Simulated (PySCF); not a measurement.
# C5H9NSSi2 (SMILES S[SiH2][SiH2]c1ccncc1): what the fields show

Input file:

```
{"job": {"kind": "nmr", "xc": "PBE0", "basis": "pcSseg-1"}, "charge": 0, "multiplicity": 1}
S      4.528354    -0.422375     0.155202
Si     2.413474    -0.425901     0.598187
Si     1.211059     0.399753    -1.206409
C     -0.619536     0.270895    -0.762841
C     -1.345241    -0.894149    -0.994455
C     -2.678470    -0.950939    -0.623943
N     -3.315896     0.054481    -0.048622
C     -2.635789     1.165422     0.178137
C     -1.300607     1.321827    -0.155721
H      4.468835    -1.161495    -0.942175
H      2.392875     0.390061     1.806791
H      2.095244    -1.804960     0.977723
H      1.418053    -0.374788    -2.440885
H      1.493900     1.805819    -1.520982
H     -0.876350    -1.745761    -1.465157
H     -3.270316    -1.841751    -0.793500
H     -3.192834     1.965554     0.649143
H     -0.795513     2.254624     0.048333
```

Command:

```sh
OMP_NUM_THREADS=1 python probes_run.py task.json out
```

Geometry: GFN2-xTB.

These are results of PBE0/pcSseg-1, SCF density, gas phase, non-relativistic in PySCF 2.14.0, not measurements.

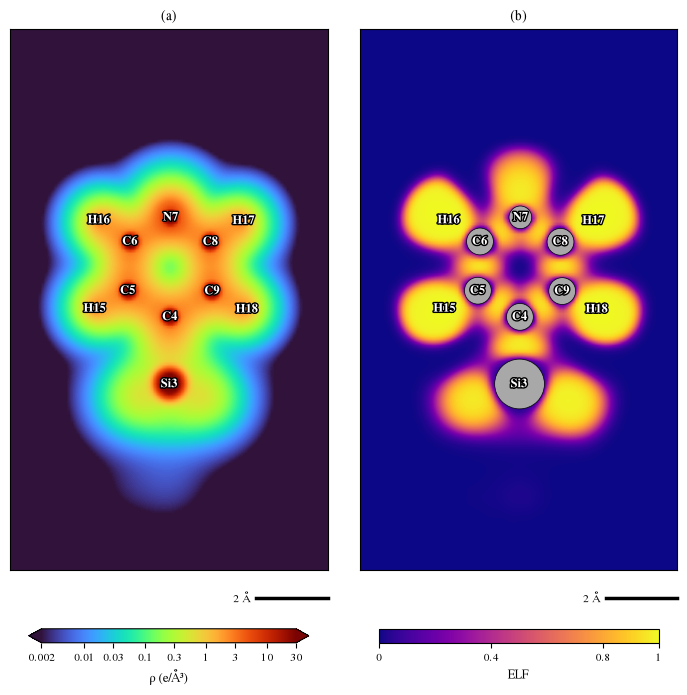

Figure 1. (a) electron density; (b) ELF on the plane of atoms C6, C5 and H15. Grey discs cover the atomic cores in the ELF map.

### Describe what can be read from this map.

- The section cuts through Si, C, N and H sites.
- C–N (1.32 Å): ρ is about 2.5 e/Å³ halfway; the ELF peaks at about 0.90 between the atoms, as expected for a covalent bond.
- C–C (1.38 Å): ρ at the midpoint is about 2.1 e/Å³; the ELF peaks at about 0.95 between the atoms (localised, covalent bonding).
- C–Si (1.89 Å): ρ is about 0.93 e/Å³ halfway; the ELF peaks at about 0.95 between the atoms: localised, covalent bonding.
- C–H (1.08 Å): ρ is about 2 e/Å³ halfway; the ELF climbs to about 1 towards the hydrogen, as it does in any bond to H; an ordinary covalent bond to hydrogen.
- The ELF also peaks beside N7, away from the bonds: lone-pair regions.

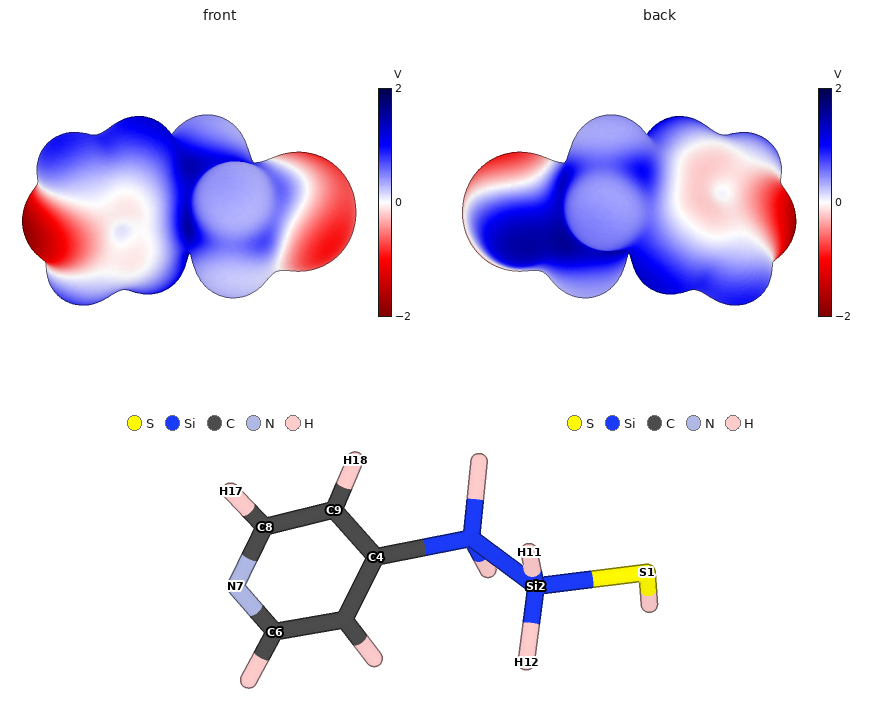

Figure 2. The electrostatic potential painted on the density surface at 0.002 e/bohr³, seen from the front and from behind; the colour scale runs from red (negative) to blue (positive). The bare structure is drawn below in the same view.

### Where is the surface potential most negative and most positive?

The most negative region (about −1.7 V) lies over N7, the most positive (about +1.5 V) over Si2 and H10. N7 is a likely acceptor of a hydrogen bond.

### How polar is the molecule by this calculation?

Its dipole moment is 1.16 D.

Cost: the PBE0/pcSseg-1 NMR shielding run behind this (18 atoms in its input) took 98 s of wall time on one thread of Arm Neoverse N1, with a peak memory of 1.1 GiB. The host was shared with other jobs, which can slow a run.
